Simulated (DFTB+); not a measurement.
## CH₃BrClFGeO: energy and gradient calculation

CH₃BrClFGeO, computed with GFN1-xTB, R-SCC, dispersion built in (DFTB+ 25.1).

The geometry: force field.

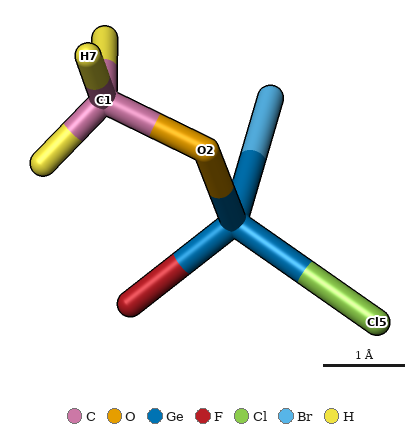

*The structure as given in the input (stick view, seen at a tilt; atoms are numbered from 1 in the order of the input). Sticks mark near contacts.*

## The input (dftb_in.hsd)
```
# GFN1-XTB energy and gradient
Geometry = GenFormat {
  <<< "mol.gen"
}

Hamiltonian = xTB {
  Method = "GFN1-xTB"
  SCCTolerance = 0.01
}

Analysis = {
  PrintForces = Yes
}

Options = {
  WriteResultsTag = Yes
}

ParserOptions = {
  ParserVersion = 14
}
```

## File mol.gen
```
9 C
C O Ge F Cl Br H
   1  1      0.278100     -1.158400      0.814000
   2  2      1.018000     -0.206200      0.083500
   3  3     -0.112700      0.923000     -0.806500
   4  4     -1.217900      0.025200     -1.688200
   5  5      1.083300      2.096600     -2.203500
   6  6     -1.130600      2.364400      0.718100
   7  7      0.926300     -1.797500      1.363700
   8  7     -0.350100     -1.717800      0.110900
   9  7     -0.405700     -0.575600      1.590800
```

Launch command:
```bash
dftb+ > output.log
```

## The program's output
```
|  DFTB+ development version (commit: a23bfb2)

Reading input file 'dftb_in.hsd'
Parser version: 14

--------------------------------------------------------------------------------

Processed input in HSD format written to 'dftb_pin.hsd'

Starting initialization...
--------------------------------------------------------------------------------
OpenMP threads:              1
Chosen random seed:          640195666
Current stacksize:           unlimited
Mode:                        Static calculation
Self consistent charges:     Yes
SCC-tolerance:                 0.100000E-01
Max. scc iterations:                    100
Shell resolved Hubbard:      Yes
Spin polarisation:           No
Nr. of up electrons:            19.000000
Nr. of down electrons:          19.000000
Periodic boundaries:         No
Electronic solver:           Relatively robust
Mixer:                       Broyden mixer
Mixing parameter:                  0.200000
Nr. of chrg. vec. in memory:            100
Max. SCC-cycles:                        100
tblite library version:      0.3.0
-> parametrization:          GFN1-xTB
-> repulsion:                Yes
-> dispersion:               Yes
-> halogen bonding:          Yes
-> electrostatics:           Yes
   -> isotropic:             Yes
   -> anisotropic:           No
   -> third-order:           Yes
Electronic temperature:              0.950045E-03 H      0.258520E-01 eV
Initial charges:             Set automatically (system chrg:   0.000E+00)
Included shells:             C:  s, p
                             O:  s, p
                            Ge:  s, p, d
                             F:  s, p
                            Cl:  s, p, d
                            Br:  s, p, d
                             H:  s, s2
Extra options:
                             Mulliken analysis
                             Force calculation
Force type                   original

--------------------------------------------------------------------------------

***  Geometry step: 0

 iSCC Total electronic   Diff electronic      SCC error
    1   -0.22592572E+02    0.00000000E+00    0.13627685E+01
    2   -0.23461622E+02   -0.22592572E+02    0.89781468E+00
    3   -0.23520551E+02   -0.86905006E+00    0.58837569E+00
    4   -0.23496042E+02   -0.58928176E-01    0.43336877E+00
    5   -0.23319511E+02    0.24508360E-01    0.41334656E+00
    6   -0.23507597E+02    0.17653136E+00    0.23313545E+00
    7   -0.23558153E+02   -0.18808586E+00    0.74851345E-01
    8   -0.23563398E+02   -0.50555800E-01    0.23449064E-01
    9   -0.23563636E+02   -0.52459283E-02    0.14393761E-01
   10   -0.23563778E+02   -0.23757394E-03    0.57699887E-02

Total Energy:                      -23.4951358112 H         -639.3352 eV
Extrapolated to 0K:                -23.4951358112 H         -639.3352 eV
Total Mermin free energy:          -23.4951358112 H         -639.3352 eV
Force related energy:              -23.4951358112 H         -639.3352 eV

--------------------------------------------------------------------------------
--------------------------------------------------------------------------------
SCC                                    +       0.01 ( 59.5%)       0.02 ( 70.4%)
--------------------------------------------------------------------------------
Missing                                +       0.01 ( 40.5%)       0.01 ( 29.6%)
Total                                  =       0.02 (100.0%)       0.03 (100.0%)
--------------------------------------------------------------------------------
```

## File detailed.out
```
Fermi distribution function

Calculation with static geometry

********************************************************************************
 iSCC Total electronic   Diff electronic      SCC error
   10   -0.23563778E+02   -0.23757394E-03    0.57699887E-02
********************************************************************************

 Total charge:    -0.00000000

 Atomic gross charges (e)
 Atom           Charge
    1       0.18497015
    2      -0.48754038
    3       0.66906966
    4      -0.30808315
    5      -0.07412855
    6      -0.04123855
    7       0.02765977
    8       0.02852407
    9       0.00076697

Nr. of electrons (up):     38.00000000
Atom populations (up)
 Atom       Population
    1       3.81502985
    2       6.48754038
    3       3.33093034
    4       7.30808315
    5       7.07412855
    6       7.04123855
    7       0.97234023
    8       0.97147593
    9       0.99923303

l-shell populations (up)
 Atom Sh.   l       Population
    1   1   0       0.98343285
    1   2   1       2.83159700
    2   1   0       1.71213431
    2   2   1       4.77540607
    3   1   0       1.17765958
    3   2   1       1.34046912
    3   3   2       0.81280164
    4   1   0       1.82367867
    4   2   1       5.48440447
    5   1   0       1.93654042
    5   2   1       5.14753290
    5   3   2      -0.00994477
    6   1   0       1.95069031
    6   2   1       5.10588094
    6   3   2      -0.01533270
    7   1   0       0.94916618
    7   2   0       0.02317405
    8   1   0       0.95085891
    8   2   0       0.02061702
    9   1   0       0.98001402
    9   2   0       0.01921901

Orbital populations (up)
 Atom Sh.   l   m       Population  Label
    1   1   0   0       0.98343285  s
    1   2   1  -1       0.91383049  p_y
    1   2   1   0       0.95132223  p_z
    1   2   1   1       0.96644428  p_x
    2   1   0   0       1.71213431  s
    2   2   1  -1       1.51205769  p_y
    2   2   1   0       1.65596628  p_z
    2   2   1   1       1.60738210  p_x
    3   1   0   0       1.17765958  s
    3   2   1  -1       0.44746730  p_y
    3   2   1   0       0.45236106  p_z
    3   2   1   1       0.44064076  p_x
    3   3   2  -2       0.22576800  d_xy
    3   3   2  -1       0.14951829  d_yz
    3   3   2   0       0.10344649  d_z2
    3   3   2   1       0.18253741  d_xz
    3   3   2   2       0.15153145  d_x2-y2
    4   1   0   0       1.82367867  s
    4   2   1  -1       1.83500773  p_y
    4   2   1   0       1.84027392  p_z
    4   2   1   1       1.80912282  p_x
    5   1   0   0       1.93654042  s
    5   2   1  -1       1.73887703  p_y
    5   2   1   0       1.68276975  p_z
    5   2   1   1       1.72588612  p_x
    5   3   2  -2      -0.00165055  d_xy
    5   3   2  -1      -0.00270717  d_yz
    5   3   2   0      -0.00241617  d_z2
    5   3   2   1      -0.00136233  d_xz
    5   3   2   2      -0.00180856  d_x2-y2
    6   1   0   0       1.95069031  s
    6   2   1  -1       1.67798236  p_y
    6   2   1   0       1.65828964  p_z
    6   2   1   1       1.76960894  p_x
    6   3   2  -2      -0.00318216  d_xy
    6   3   2  -1      -0.00276826  d_yz
    6   3   2   0      -0.00424591  d_z2
    6   3   2   1      -0.00255620  d_xz
    6   3   2   2      -0.00258017  d_x2-y2
    7   1   0   0       0.94916618  s
    7   2   0   0       0.02317405  s2
    8   1   0   0       0.95085891  s
    8   2   0   0       0.02061702  s2
    9   1   0   0       0.98001402  s
    9   2   0   0       0.01921901  s2

Fermi level:                        -0.3635875300 H           -9.8937 eV
Band energy:                       -22.1081727585 H         -601.5940 eV
TS:                                  0.0000000000 H            0.0000 eV
Band free energy (E-TS):           -22.1081727585 H         -601.5940 eV
Extrapolated E(0K):                -22.1081727585 H         -601.5940 eV
Input / Output electrons (q):     38.0000000000     38.0000000000

Energy H0:                         -23.6382502960 H         -643.2295 eV
Energy SCC:                          0.0744718627 H            2.0265 eV
Total Electronic energy:           -23.5637784333 H         -641.2030 eV
Repulsive energy:                    0.0724280070 H            1.9709 eV
Halogen correction energy:          -0.0000000001 H           -0.0000 eV
Total energy:                      -23.4951358112 H         -639.3352 eV
Extrapolated to 0:                 -23.4951358112 H         -639.3352 eV
Total Mermin free energy:          -23.4951358112 H         -639.3352 eV
Force related energy:              -23.4951358112 H         -639.3352 eV

Non-constrained calculation

SCC converged

Total Forces
    1     -0.035137864173      0.033248233981      0.013583394265
    2     -0.013950110133      0.016279995507     -0.013045987112
    3      0.036003301130      0.016865861430     -0.001488434763
    4     -0.003059311643     -0.000148541344      0.001418326677
    5     -0.015287455128     -0.015127642919      0.015923659570
    6      0.002311282798     -0.009040585100     -0.008545862894
    7      0.013219137637     -0.010872656132      0.007175753627
    8     -0.002694776837     -0.004927117499      0.008582668538
    9      0.018595796350     -0.026277547924     -0.023603517910

Maximal derivative component:        0.360033E-01 au

Dipole moment:   -0.45948718   -0.57093989    0.46836283 au
Dipole moment:   -1.16790002   -1.45118458    1.19045966 Debye
```

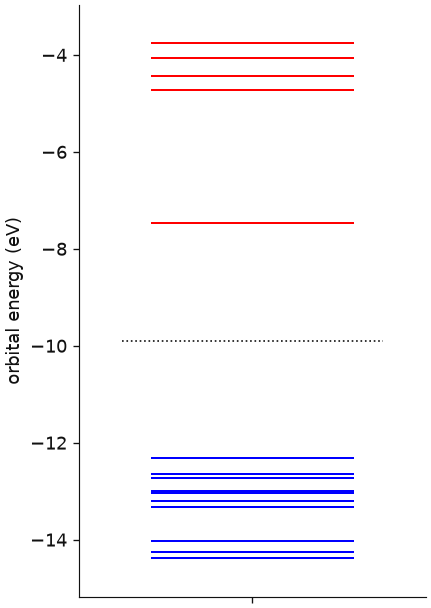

*Orbital energies near the frontier; the dotted line parts filled from empty levels, and levels within 0.02 eV of each other stand side by side.*

Highest filled −12.31 eV, lowest empty −7.48 eV, 4.83 eV apart.

## Key numbers

- outcome: converged
- Mermin free energy: −23.495136 hartree
- basis functions: 45
- largest force: 2.584 eV/Å
- HOMO: −12.31 eV
- LUMO: −7.48 eV
- dipole moment: 2.21 D
- hardware: 1 thread of AMD EPYC (Zen 3), 32 GiB of memory available, shared host
- peak memory: 0.071 GiB

## Notes

Settings noted for this run: scf_conv. These settings are looser than, or depart from, a standard set-up, so the numbers are not reference values for this system.

Timing: the DFTB+ run behind this (9 atoms in its input) took 0.08 s (wall time) on one thread of AMD EPYC 7R43 (Zen 3). The machine was shared with other jobs, which can slow a run.
